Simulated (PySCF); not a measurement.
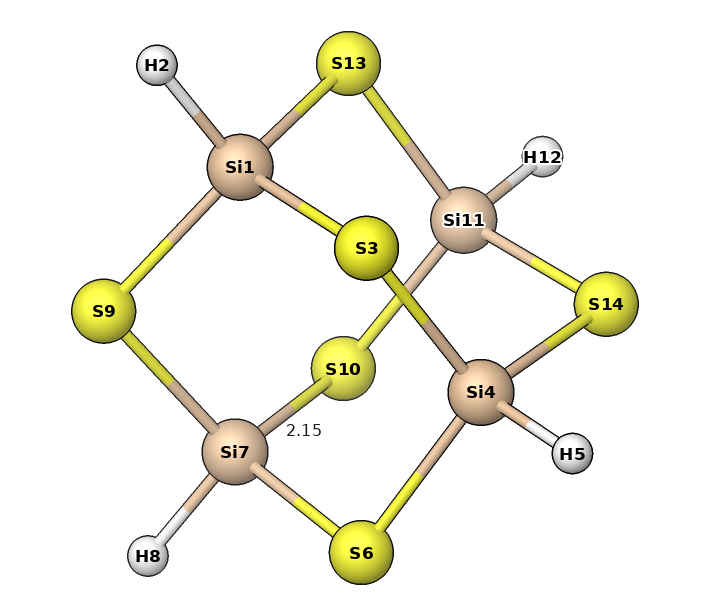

Bond lengths are marked in Å; every bond is drawn as one stick. The geometry was computed by an optimisation with PBE0-D3(BJ)/def2-SVP. No frequency run is at hand to confirm it as a minimum.

Assign a bond order to each marked bond.

Answer. Si7–S10 single.

Give the structure as SMILES.

Answer. S1[SiH]2S[SiH]3S[SiH]1S[SiH](S2)S3

Timing: the PBE0-D3(BJ)/def2-SVP geometry optimisation behind this (14 atoms in its input) took 3.4 min of wall time on 2 threads of Intel Xeon Platinum 8581C, with a peak memory of 1.4 GiB. The host was shared, so the time is rough.
